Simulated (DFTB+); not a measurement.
## Polarizability calculation, with input and output: C$_{3}$H$_{5}$O$_{2}$ (charge +1)

C$_{3}$H$_{5}$O$_{2}$, charge +1, computed with DFTB2, R-SCC (DFTB+ 25.1).

The geometry comes from this level: GFN2-xTB.

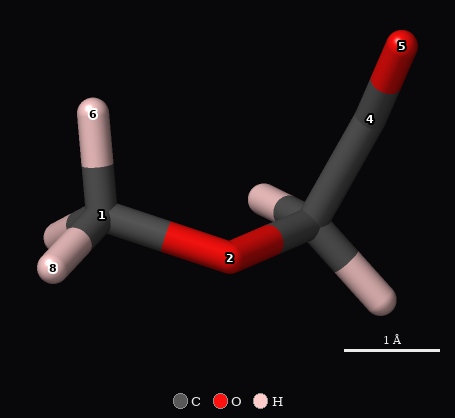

*The structure as given in the input (stick view, seen at a tilt; atoms are numbered from 1 in the order of the input).*

Input (dftb_in.hsd)
```
# DFTB2 finite-field polarizability
Geometry = xyzFormat {
  <<< "geo.xyz"
}
Hamiltonian = DFTB {
  SCC = Yes
  SlaterKosterFiles = Type2FileNames {
    Prefix = "slakos/"
    Separator = ""
    Suffix = ".spl"
    LowerCaseTypeName = Yes
  }
  MaxAngularMomentum {
    C = "p"
    O = "p"
    H = "s"
  }
  Charge = 1
  SCCTolerance = 1e-09
  Filling = Fermi {
    Temperature [Kelvin] = 300
  }
}
Analysis {
  Polarisability {
    Static = Yes
  }
}
Options {
  WriteResultsTag = Yes
}
InputVersion = 25.1
```

File geo.xyz
```
10

C     -0.605520    -0.640640     1.062330
O      0.423810     0.231400     0.616170
C      0.813810     0.131420    -0.730960
C      0.054080     1.222300    -1.223230
O     -0.599170     2.124450    -1.317030
H     -1.589080    -0.351940     0.684180
H     -0.390440    -1.677350     0.794220
H     -0.602990    -0.533740     2.147220
H      0.598770    -0.837410    -1.211940
H      1.896730     0.331520    -0.820960
```

Machine: 1 thread of Intel Xeon (Sapphire Rapids), 192 GiB of memory available, shared host.

Run as:
```bash
dftb+ > dftb.out
```

Output
```
|  DFTB+ development version (commit: a23bfb2)

Reading input file 'dftb_in.hsd'
Parser version: 14

--------------------------------------------------------------------------------
Reading SK-files:
./slakos/cc.spl
./slakos/co.spl
./slakos/ch.spl
./slakos/oo.spl
./slakos/oh.spl
./slakos/hh.spl
Done.

Processed input in HSD format written to 'dftb_pin.hsd'

Starting initialization...
--------------------------------------------------------------------------------
WARNING!
-> Dipole printed for a charged system : origin dependent quantity
OpenMP threads:              1
Chosen random seed:          1485792629
Current stacksize:           unlimited
Mode:                        Static calculation
Self consistent charges:     Yes
SCC-tolerance:                 0.100000E-08
Max. scc iterations:                    100
Shell resolved Hubbard:      No
Spin polarisation:           No
Nr. of up electrons:            14.000000
Nr. of down electrons:          14.000000
Periodic boundaries:         No
Electronic solver:           Relatively robust
Mixer:                       Broyden mixer
Mixing parameter:                  0.200000
Nr. of chrg. vec. in memory:            100
Max. SCC-cycles:                        100
Electronic temperature:              0.950045E-03 H      0.258520E-01 eV
Initial charges:             Set automatically (system chrg:   0.100E+01)
Included shells:             C:  s, p
                             O:  s, p
                             H:  s
Extra options:
                             Mulliken analysis

--------------------------------------------------------------------------------

***  Geometry step: 0

 iSCC Total electronic   Diff electronic      SCC error
    1   -0.13699243E+02    0.00000000E+00    0.84049627E+00
    2   -0.13733510E+02   -0.13699243E+02    0.54072833E+00
    3   -0.13760427E+02   -0.34267064E-01    0.63564489E-01
    4   -0.13760702E+02   -0.26917702E-01    0.27771306E-01
    5   -0.13760731E+02   -0.27431352E-03    0.98903696E-02
    6   -0.13760741E+02   -0.29089966E-04    0.20992476E-02
    7   -0.13760740E+02   -0.98783608E-05    0.23859432E-02
    8   -0.13760741E+02    0.23416987E-06    0.89394528E-04
    9   -0.13760741E+02   -0.70533672E-06    0.75978633E-04
   10   -0.13760741E+02   -0.25152680E-09    0.51193185E-05
   11   -0.13760741E+02   -0.67591088E-09    0.16559091E-06
   12   -0.13760741E+02   -0.47073456E-11    0.17787553E-06
   13   -0.13760741E+02   -0.35527137E-14    0.60910077E-08
   14   -0.13760741E+02    0.00000000E+00    0.35699435E-08
   15   -0.13760741E+02    0.00000000E+00    0.30585312E-10

Total Energy:                      -13.3330506182 H         -362.8108 eV
Extrapolated to 0K:                -13.3330506182 H         -362.8108 eV
Total Mermin free energy:          -13.3330506182 H         -362.8108 eV
Force related energy:              -13.3330506182 H         -362.8108 eV

 Perturbation calculation with respect to applied electric field

 Non-metallic system
 Polarisabilty for field along x
 Static response calculation
 SCC Iter  Error
 1         0.849150374541E+01
 2         0.159567246937E+02
 3         0.707232919029E+01
 4         0.714718667257E+00
 5         0.725219000358E-01
 6         0.401999503449E-01
 7         0.102732183519E-01
 8         0.124029689966E-02
 9         0.777692880610E-03
 10        0.517436991840E-04
 11        0.118458697240E-05
 Polarisabilty for field along y
 Static response calculation
 SCC Iter  Error
 1         0.126357228638E+02
 2         0.219094411298E+02
 3         0.988764320879E+01
 4         0.812158511601E+00
 5         0.997712894663E-01
 6         0.575247753854E-01
 7         0.154535206989E-01
 8         0.155499671656E-02
 9         0.896393487886E-03
 10        0.428166645982E-04
 11        0.177235893065E-05
 Polarisabilty for field along z
 Static response calculation
 SCC Iter  Error
 1         0.770201367679E+01
 2         0.117620269771E+02
 3         0.598458922264E+01
 4         0.100909018617E+01
 5         0.214486764140E+00
 6         0.102228788403E+00
 7         0.141007678899E-01
 8         0.638365243584E-03
 9         0.387319381157E-03
 10        0.313259689568E-04
 11        0.501543198639E-06

 Electric field polarisability (a.u.)

 Static polarisability:
  0.237667174368E+02 -0.649937231680E+01 -0.122426326563E+01
 -0.649937407390E+01  0.317674744046E+02 -0.874155065736E+01
 -0.122426396923E+01 -0.874155216324E+01  0.271180485553E+02

--------------------------------------------------------------------------------
--------------------------------------------------------------------------------
SCC                                    +       0.01 ( 79.2%)       0.03 ( 92.9%)
--------------------------------------------------------------------------------
Missing                                +       0.00 ( 20.8%)       0.00 (  7.1%)
Total                                  =       0.01 (100.0%)       0.03 (100.0%)
--------------------------------------------------------------------------------
```

File detailed.out
```
Fermi distribution function

Calculation with static geometry

********************************************************************************
 iSCC Total electronic   Diff electronic      SCC error
   15   -0.13760741E+02    0.00000000E+00    0.30585312E-10
********************************************************************************

 Total charge:     1.00000000

 Atomic gross charges (e)
 Atom           Charge
    1       0.01200532
    2      -0.23044071
    3       0.11948617
    4       0.48135381
    5       0.07368057
    6       0.06495371
    7       0.07615110
    8       0.11283238
    9       0.13878912
   10       0.15118852

Nr. of electrons (up):     28.00000000
Atom populations (up)
 Atom       Population
    1       3.98799468
    2       6.23044071
    3       3.88051383
    4       3.51864619
    5       5.92631943
    6       0.93504629
    7       0.92384890
    8       0.88716762
    9       0.86121088
   10       0.84881148

l-shell populations (up)
 Atom Sh.   l       Population
    1   1   0       1.22714859
    1   2   1       2.76084610
    2   1   0       1.71571494
    2   2   1       4.51472577
    3   1   0       1.17895374
    3   2   1       2.70156009
    4   1   0       1.17891929
    4   2   1       2.33972690
    5   1   0       1.71159345
    5   2   1       4.21472597
    6   1   0       0.93504629
    7   1   0       0.92384890
    8   1   0       0.88716762
    9   1   0       0.86121088
   10   1   0       0.84881148

Orbital populations (up)
 Atom Sh.   l   m       Population  Label
    1   1   0   0       1.22714859  s
    1   2   1  -1       0.89694872  p_y
    1   2   1   0       1.00427028  p_z
    1   2   1   1       0.85962709  p_x
    2   1   0   0       1.71571494  s
    2   2   1  -1       1.69587604  p_y
    2   2   1   0       1.24162362  p_z
    2   2   1   1       1.57722610  p_x
    3   1   0   0       1.17895374  s
    3   2   1  -1       0.91726240  p_y
    3   2   1   0       0.81668002  p_z
    3   2   1   1       0.96761768  p_x
    4   1   0   0       1.17891929  s
    4   2   1  -1       0.82008065  p_y
    4   2   1   0       0.74070991  p_z
    4   2   1   1       0.77893633  p_x
    5   1   0   0       1.71159345  s
    5   2   1  -1       1.42500796  p_y
    5   2   1   0       1.39802446  p_z
    5   2   1   1       1.39169356  p_x
    6   1   0   0       0.93504629  s
    7   1   0   0       0.92384890  s
    8   1   0   0       0.88716762  s
    9   1   0   0       0.86121088  s
   10   1   0   0       0.84881148  s

Fermi level:                        -0.3962102127 H          -10.7814 eV
Band energy:                       -20.6243440405 H         -561.2170 eV
TS:                                  0.0000000000 H            0.0000 eV
Band free energy (E-TS):           -20.6243440405 H         -561.2170 eV
Extrapolated E(0K):                -20.6243440405 H         -561.2170 eV
Input / Output electrons (q):     28.0000000000     28.0000000000

Energy H0:                         -13.9065193883 H         -378.4156 eV
Energy SCC:                          0.1457782906 H            3.9668 eV
Total Electronic energy:           -13.7607410977 H         -374.4488 eV
Repulsive energy:                    0.4276904795 H           11.6381 eV
Total energy:                      -13.3330506182 H         -362.8108 eV
Extrapolated to 0:                 -13.3330506182 H         -362.8108 eV
Total Mermin free energy:          -13.3330506182 H         -362.8108 eV
Force related energy:              -13.3330506182 H         -362.8108 eV

Non-constrained calculation

SCC converged

Warning: dipole moment is not defined absolutely!
Dipole moment:    0.27036619    0.79871325   -1.60163675 au
Dipole moment:    0.68720236    2.03012675   -4.07095489 Debye

Atomic charge derivatives (a.u.), d q / d E_x:
   1  -0.331781556739E+00
   2  -0.108633239233E+01
   3   0.424786959096E+00
   4  -0.788447449681E+00
   5   0.281750426046E+01
   6   0.270769815985E+01
   7  -0.368401847447E+00
   8   0.136444852531E+00
   9   0.236549496603E-01
  10  -0.353512593540E+01

Atomic charge derivatives (a.u.), d q / d E_y:
   1  -0.424210685567E+00
   2  -0.253003593926E+00
   3  -0.529937186913E-01
   4   0.266145712324E-01
   5  -0.465027458732E+01
   6  -0.227672335734E+00
   7   0.288476115290E+01
   8   0.877499175911E-01
   9   0.276288516138E+01
  10  -0.153855881872E+00

Atomic charge derivatives (a.u.), d q / d E_z:
   1   0.617173168311E+00
   2  -0.290297281548E+01
   3  -0.246347380468E+00
   4   0.232551661091E+01
   5   0.123052907091E+01
   6   0.288029144338E+00
   7   0.163491678307E+00
   8  -0.333044515956E+01
   9   0.149564591706E+01
  10   0.359379765668E+00

 Electric field polarisability (a.u.)

 Static polarisability:
  0.237667174368E+02 -0.649937231680E+01 -0.122426326563E+01
 -0.649937407390E+01  0.317674744046E+02 -0.874155065736E+01
 -0.122426396923E+01 -0.874155216324E+01  0.271180485553E+02
```

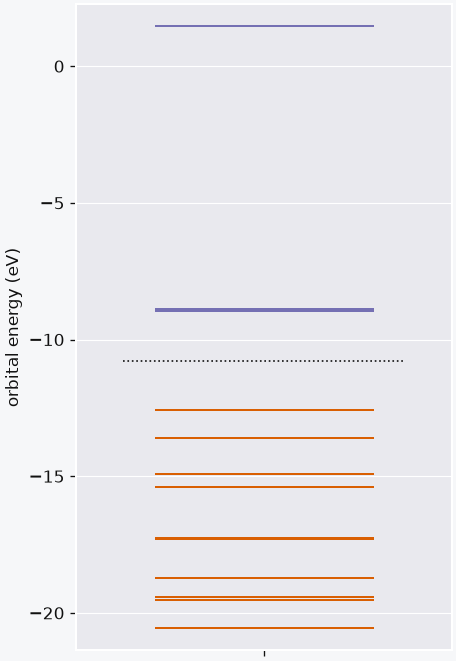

*Orbital energies near the frontier; the dotted line parts filled from empty levels, and levels within 0.02 eV of each other stand side by side.*

Highest filled −12.59 eV, lowest empty −8.97 eV, 3.62 eV apart.

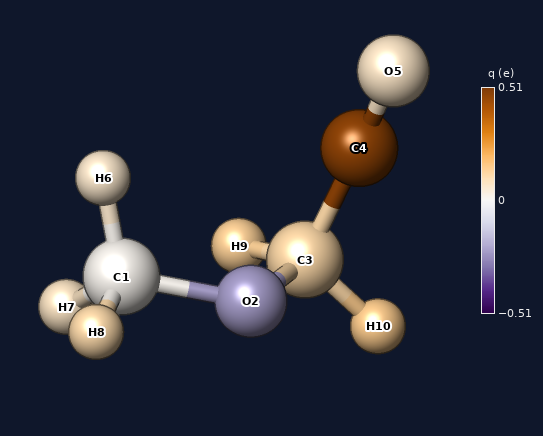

*Mulliken charges, as the colour of each atom (ball-and-stick view, seen at a tilt; atoms are numbered from 1 in the order of the input).*

By element: C +0.01 to +0.48, O −0.23 to +0.07 and H +0.06 to +0.15 e.

Key numbers

```json
{"quantity": "outcome", "value": "converged"}
{"quantity": "total energy", "value": "−13.333051 hartree"}
{"quantity": "basis functions", "value": "25"}
{"quantity": "HOMO", "value": "−12.59 eV"}
{"quantity": "LUMO", "value": "−8.97 eV"}
{"quantity": "peak memory", "value": "0.068 GiB"}
```

Cost: the DFTB+ run behind this (10 atoms in its input) took 0.1 s of wall time on one thread of Intel Xeon Platinum 8488C (Sapphire Rapids). The machine was shared, so the time is rough.
